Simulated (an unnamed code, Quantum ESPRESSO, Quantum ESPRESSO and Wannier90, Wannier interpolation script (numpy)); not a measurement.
# free-standing square Rh monolayer, spacing 3.288 A: anomalous Hall and Nernst conductivities from Wannier functions

Wanted: a Wannier model of free-standing square Rh monolayer, spacing 3.288 A with spin–orbit coupling, checked against the run, and its Hall response.

Program: Quantum ESPRESSO and Wannier90. Level of theory: PBE, plane waves, spinors with spin–orbit coupling; Wannier interpolation. Results are calculated unless marked as measured.

## (1) The structure

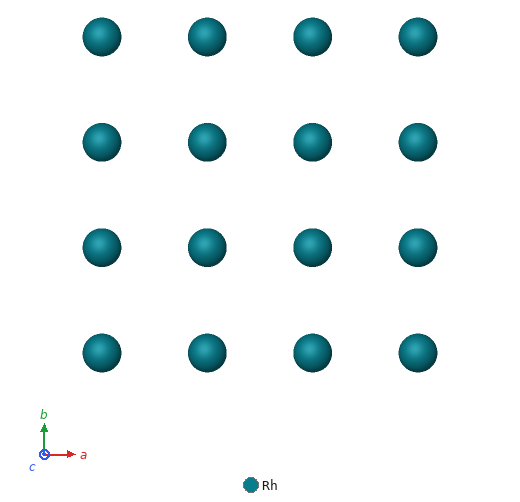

The cell as given, from above (rhodium blue). 3×3×1 cells are drawn. Some periodic images of atoms are drawn too.

The cell holds 1 atom: 1 Rh. Its edges and angles: a = 3.288 Å, b = 3.288 Å, c = 14.000 Å, α = 90.0°, β = 90.0°, γ = 90.0°. model lattice. Vacuum lies along c.

 

## (2) SCF on spinors

Without spin–orbit coupling the anomalous Hall conductivity of a collinear magnet vanishes, so the run uses two-component states. It also sets the energy scale for the windows of the Wannier step. With the coupling on, the direction of the moments lowers the symmetry and decides which components may be finite.

Starting order: parallel moments, majority spin along (0.00, 0.00, 1.00).

File scf.in:

```
&control
  calculation = 'scf', prefix = 'w', outdir = './tmp', pseudo_dir = './pseudo'
/
&system
  ibrav = 0, nat = 1, ntyp = 1
  ecutwfc = 75
  occupations = 'smearing', smearing = 'fd', degauss = 0.003675
  nbnd = 29
  noncolin = .true., lspinorb = .true.
  starting_magnetization(1) = 0.088, angle1(1) = 0.0000, angle2(1) = 0.0000
/
&electrons
  conv_thr = 1e-09, mixing_beta = 0.7, mixing_mode = 'local-TF', electron_maxstep = 100
/
CELL_PARAMETERS angstrom
 3.28800000 0.00000000 0.00000000
 0.00000000 3.28800000 0.00000000
 0.00000000 0.00000000 14.00000000
ATOMIC_SPECIES
 Rh 1.0 Rh.upf
ATOMIC_POSITIONS crystal
 Rh 0.00000000 0.00000000 0.50000000
K_POINTS automatic
 6 6 1 0 0 0
```

The run is started by

```console
$ OMP_NUM_THREADS=1 mpirun -n 2 pw.x -nk 2 -in scf.in > scf.out
```

What it wrote:

```text
[excerpt: banner, timings and solver notes left out]
Program PWSCF v.7.5 starts
     bravais-lattice index     =            0
     lattice parameter (alat)  =       6.2134  a.u.
     unit-cell volume          =    1021.3821 (a.u.)^3
     number of atoms/cell      =            1
     number of atomic types    =            1
     number of electrons       =        17.00
     number of Kohn-Sham states=           29
     kinetic-energy cutoff     =      75.0000  Ry
     charge density cutoff     =     300.0000  Ry
     scf convergence threshold =      1.0E-09
     mixing beta               =       0.7000
     number of iterations used =            8  local-TF  mixing
     Exchange-correlation= PBE
                           (   1   4   3   4   0   0   0)
     Noncollinear calculation with spin-orbit
     celldm(1)=   6.213419  celldm(2)=   0.000000  celldm(3)=   0.000000
     celldm(4)=   0.000000  celldm(5)=   0.000000  celldm(6)=   0.000000
     crystal axes: (cart. coord. in units of alat)
               a(1) = (   1.000000   0.000000   0.000000 )
               a(2) = (   0.000000   1.000000   0.000000 )
               a(3) = (   0.000000   0.000000   4.257908 )
     reciprocal axes: (cart. coord. in units 2 pi/alat)
               b(1) = (  1.000000  0.000000  0.000000 )
[... cut ...]
     estimated scf accuracy    <       0.00003630 Ry
     total magnetization       =     0.00    -0.00     1.68 Bohr mag/cell
     absolute magnetization    =     1.71 Bohr mag/cell
     iteration #100     ecut=    75.00 Ry     beta= 0.70
     total energy              =    -234.27616524 Ry
     estimated scf accuracy    <       0.00001093 Ry
     total magnetization       =    -0.00    -0.00     1.67 Bohr mag/cell
     absolute magnetization    =     1.70 Bohr mag/cell
     End of self-consistent calculation
     convergence NOT achieved after 100 iterations: stopping
     XML data file, charge density
     Called by init_run:
     Called by electrons:
     Called by c_bands:
     Called by *egterg:
     Called by h_psi:
                                        0.00s GPU  (    2005 calls)
     General routines
     Parallel routines
=------------------------------------------------------------------------------=
   JOB DONE.
=------------------------------------------------------------------------------=
=------------------------------------------------------------------------------=
   JOB DONE.
=------------------------------------------------------------------------------=
```

Elapsed: 8 min, on 2 MPI ranks of Intel Xeon 6975P-C (Granite Rapids), shared host.

No converged result was reached; the numbers in the log don't describe the system.

## (3) Results

* Hall conductivities: none obtained

In words: The self-consistent run didn't converge, so no Wannier model was built.

[Logs and program files are shortened in this print: banners, set-up blocks, solver, clock and traceback lines can be left out without a mark of their own.]

[Logs are printed without paths, hosts, clocks, repeated set-up lines and the standing remarks that a program may print on its own settings, such as how far it seeks lower states.]

[Hosts, paths, dates, database ids (printed as entryN), source tags and the programs' standing remarks are cut or masked in the printed files.]

[Where a cell is said to come from a database of computed structures, the database is the Materials Project.]

[Lattice constants of own cells that a recipe calls measured were typed without a cited source.]
